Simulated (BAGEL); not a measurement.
# A BAGEL job on CHClF2 (difluorochloromethane)

Aim: energy and forces of CHClF2 (difluorochloromethane).

Program for the calculation: BAGEL 1.2.2.

6 further runs of the same task are left out: 2 that didn't finish, 4 set aside as unsound or not needed.

## 1. Starting point

CHClF2 has 5 atoms, charge 0, and is taken as a singlet. SMILES: `FC(F)Cl`. Geometry: relaxed at PBE0-D4/def2-TZVP.

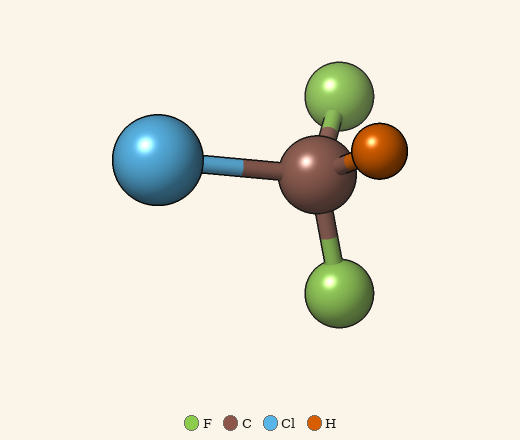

The structure, seen from a chosen angle (fluorine green, carbon brown, chlorine blue, hydrogen orange).

## 2. The input as written

The input, casscf.json:

```json
{ "bagel" : [

{
  "title" : "molecule",
  "basis" : "cc-pvdz-f12",
  "df_basis" : "cc-pvdz-autoaux.json",
  "angstrom" : true,
  "cartesian" : true,
  "geometry" : [
    { "atom" : "F", "xyz" : [       0.038900,      -0.568100,       1.222300 ] },
    { "atom" : "C", "xyz" : [       0.109400,       0.023600,       0.028300 ] },
    { "atom" : "F", "xyz" : [       0.844200,      -0.745900,      -0.776900 ] },
    { "atom" : "Cl", "xyz" : [      -1.511000,       0.208900,      -0.640800 ] },
    { "atom" : "H", "xyz" : [       0.568600,       1.007800,       0.125800 ] }
  ]
},

{
  "title" : "hf"
},

{
  "title" : "force",
  "target" : 0,
  "method" : [
    {
      "title" : "casscf",
      "nstate" : 2,
      "nact" : 2,
      "nclosed" : 20,
      "active" : [11, 23],
      "maxiter" : 200,
      "fci_algorithm" : "hz",
      "natocc" : true
    }
  ]
}

]}
```

Launch:

```sh
BAGEL_NUM_THREADS=1 BAGEL casscf.json > casscf.out
```

The program printed:

```text
* using 1 threads per process

  ===============================================================
  ===============================================================

  Cartesian basis functions are used
  ERROR: EXCEPTION RAISED:  cc-pvdz-f12 cannot be opened. Please see if the file is in <basis library>.
  You can also specify the full path to the basis file.
```

It took 0.12 s on 1 thread of Arm Neoverse V2, shared host.

## 3. Diagnosis

The input was rejected.

The log says `ERROR: EXCEPTION RAISED:  cc-pvdz-f12 cannot be opened. Please see if the file is in <basis library>.`. What is wrong: the input names a basis that the program doesn't know.
